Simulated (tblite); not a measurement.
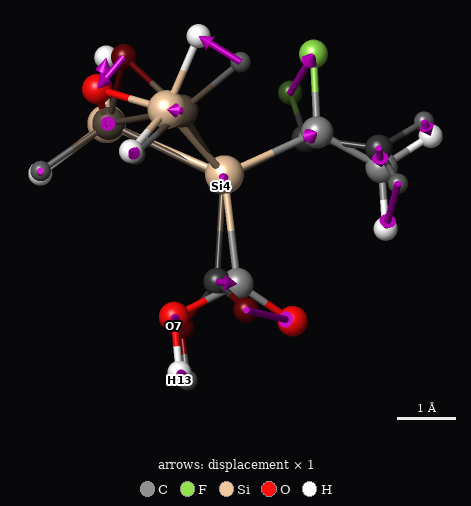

A relaxation of C3H7FO3Si3. The starting structure is drawn faded, the final one solid; purple arrows show the displacements, at their true length. The two geometries are superimposed by the best rigid fit.

A ball-and-stick model, seen at a tilt.

Method: GFN2-xTB geometry optimisation, gas phase (tblite 0.8.0). 

> Describe the change and its energy.

The atom that moves furthest after the best rigid fit is an O atom (1.66 Å). Largest moves by element: O 1.66 Å, F 1.48 Å, H 1.42 Å, C 0.52 Å, Si 0.32 Å. Among the contacts that change: Si–Si 2.503 → 2.828 Å, Si–Si 2.241 → 2.367 Å, C–Si 1.813 → 1.916 Å, H–Si 1.493 → 1.460 Å. Among the angles between lasting bonds that change: Si–O–Si 96.6° → 116.9°, C–Si–C 120.3° → 107.2°, Si–C–O 120.2° → 109.8°. Among other motions, torsion angles change about C–Si by about 90°, C–Si by about 55°, O–Si by about 30°. After 163 geometry steps the energy has fallen by 1.420 eV. The run took 3 s on 1 thread of Arm Neoverse N1, with other jobs on the host.
